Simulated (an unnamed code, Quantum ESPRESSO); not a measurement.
## Ga1-xAlxAs: cell size against composition

Does the cell follow a straight line between the end members?

Calculated with the unnamed code, PBEsol, PAW files of the set soft_1, cutoff 600 eV, Fermi–Dirac smearing 0.02 eV, k-mesh 4×4×4, no spin polarisation, no spin-orbit coupling.

Each composition is one ordered cell of the zinc blende structure with 8 sites to fill (x is the share of Al on the Ga sites), chosen so that its near-neighbour pairs are as close to random as the cell allows, with cell and atoms relaxed. The cell at x = 0.125: a = 8.0065 Å, b = 8.0065 Å, c = 8.0065 Å, α = 60.00°, β = 60.00°, γ = 60.00°.

```
atom       x       y       z
  As  0.3750  0.3750  0.3750
  As  0.3750  0.3750  0.8750
  As  0.3750  0.8750  0.3750
  As  0.3750  0.8750  0.8750
  As  0.8750  0.3750  0.3750
  As  0.8750  0.3750  0.8750
  As  0.8750  0.8750  0.3750
  As  0.8750  0.8750  0.8750
  Ga  0.9998  0.9998  0.5002
  Ga  0.9998  0.5002  0.9998
  Ga  0.9998  0.5002  0.5002
  Ga  0.5002  0.9998  0.9998
  Ga  0.5002  0.9998  0.5002
  Ga  0.5002  0.5002  0.9998
  Ga  0.5000  0.5000  0.5000
  Al  0.0000  0.0000  0.0000
```

| x | formula | space group | volume for each atom (Å³) |
| --- | --- | --- | --- |
| 0 | GaAs | F-43m | 22.654 |
| 0.125 | AlGa7As8 | F-43m | 22.683 |
| 0.375 | Al3Ga5As8 | R3m | 22.736 |
| 0.5 | AlGaAs2 | Ima2 | 22.760 |
| 0.625 | Al5Ga3As8 | R3m | 22.782 |
| 0.75 | Al3GaAs4 | Amm2 | 22.803 |
| 0.875 | Al7GaAs8 | F-43m | 22.822 |
| 1 | AlAs | F-43m | 22.840 |

**Question.** Fit the trend and give the value at x = 0.25, a row left out above.

The law is y = (1 − x) y0 + x y1 − b x(1 − x). With w = x(1 − x) and δ the distance of each inner row from the straight line, b = −Σδw/Σw².

```
    x       w      δ
0.125  0.1094  0.006
0.375  0.2344  0.012
  0.5  0.2500  0.013
0.625  0.2344  0.012
 0.75  0.1875  0.010
0.875  0.1094  0.005
```

Σδw = 0.01186 and Σw² = 0.2314, so b = −0.051 Å³. At x = 0.25 the law gives 22.710 Å³. The run itself gives 22.710 Å³, so the estimate misses by 0.000 Å³, a rounding's worth.

At x = 0.5 the bowing term is 0.06 % of the value there, against 0.8 % between the ends, so the straight line holds well.

One small ordered cell stands for each composition, so a random alloy may differ.

The same fit over all rows at other levels or in other programs gives b = −0.062 Å³ with PBEsol (Quantum ESPRESSO, GBRV).

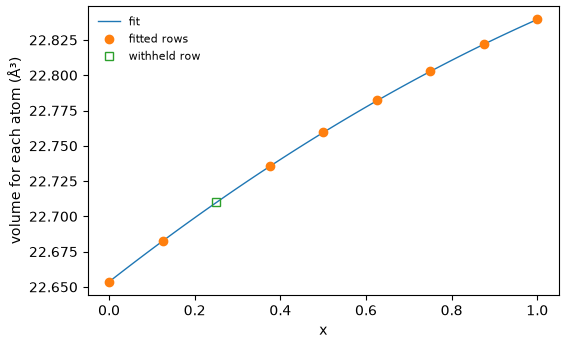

The fitted law, the rows behind it and the withheld row.

Measured cost of this study's runs, whether or not they are used above (PBEsol, 16 atoms, k-mesh 4×4×4), on shared hosts:

| program | run | formula | cutoff | hardware | runs | wall time |
| --- | --- | --- | --- | --- | --- | --- |
| unnamed code | cell relaxation and bands | GaAs | 600 eV | 4 threads of Intel Xeon Platinum 8375C at 2.90GHz (Ice Lake) | 1 | 89 s |
| unnamed code | cell relaxation and bands | AlGa7As8 | 600 eV | 4 threads of Intel Xeon Platinum 8581C at 2.30GHz (Emerald Rapids) | 1 | 68 s |
| unnamed code | cell relaxation and bands | AlGa3As4; Al3Ga5As8 | 600 eV | 4 threads of Arm Neoverse V1 | 2 | 3.6 to 3.8 min each |
| unnamed code | cell relaxation and bands | AlGaAs2 | 600 eV | 4 threads of Intel Xeon at 2.80GHz (Skylake/Cascade Lake) | 1 | 2.6 min |
| unnamed code | cell relaxation and bands | Al5Ga3As8 | 600 eV | 4 threads of AMD EPYC 9B14 (Zen 4) | 1 | 77 s |
| unnamed code | cell relaxation and bands | Al3GaAs4; AlAs | 600 eV | 4 threads of Arm Neoverse N1 | 2 | 2.1 to 5.4 min each |
| unnamed code | cell relaxation and bands | Al7GaAs8 | 600 eV | 4 threads of Intel Xeon Platinum 8581C at 2.10GHz (Emerald Rapids) | 1 | 41 s |

[Logs are printed without paths, hosts, clocks, repeated set-up lines and the standing remarks that a program may print on its own settings, such as how far it seeks lower states.]

[This study's Quantum ESPRESSO runs used version 7.5.]
